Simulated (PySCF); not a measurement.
Input file:

```
{"job": {"kind": "nmr", "xc": "PBE0", "basis": "pcSseg-1"}, "charge": 0, "multiplicity": 1}
C      4.017131     0.154866     1.289543
C      2.870638     0.115337     0.916167
C      1.584419     0.067132     0.501470
C      0.435285     0.047168     0.106761
C     -0.899529    -0.038540    -0.286866
Si    -1.975851    -1.303311     0.639640
C     -1.387955     0.743055    -1.276139
C     -0.600556     1.677627    -1.963602
N      0.043440     2.443686    -2.527628
H      5.015275     0.196089     1.607185
H     -3.319019    -1.219828     0.065360
H     -1.386395    -2.625647     0.432816
H     -1.974460    -0.935403     2.055019
H     -2.423103     0.677295    -1.581892
```

Launched as:

```sh
OMP_NUM_THREADS=1 python probes_run.py task.json out
```

Geometry: GFN2-xTB.

Level of theory: PySCF, PBE0/pcSseg-1, SCF density, gas phase, non-relativistic.

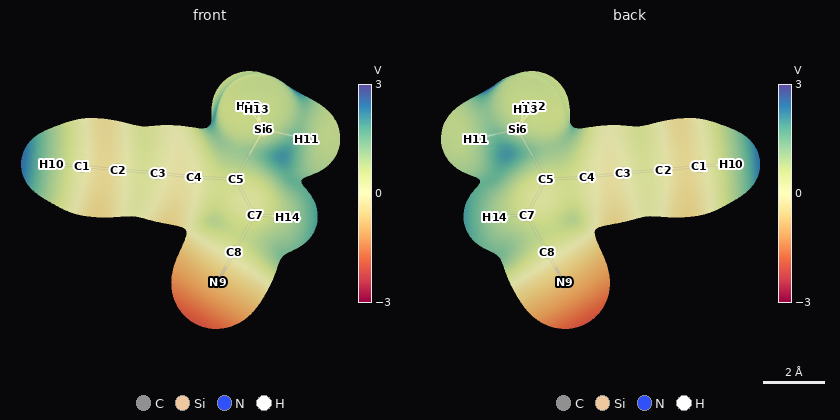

C7H5NSi (SMILES C#CC#C/C([SiH3])=C\C#N). The molecular electrostatic potential painted on the density surface at 0.004 e/bohr³, seen from the front and from behind; red is negative and blue positive.

Q: Which sites attract a positive test charge, and which a negative one?

A: A positive charge is drawn to the negative regions and a negative charge to the positive ones. The most negative region (about −2.0 V) lies over N9, the most positive (about +2.5 V) over Si6 and H10. N9 is a likely acceptor of a hydrogen bond.

Q: What dipole moment does the calculation give?

A: Its dipole moment is 3.91 D.

Timing: the PBE0/pcSseg-1 NMR shielding run behind this (14 atoms in its input) needed 73 s of wall time on one thread of Arm Neoverse N1, with a peak memory of 0.82 GiB. The host was shared with other jobs, which can slow a run.
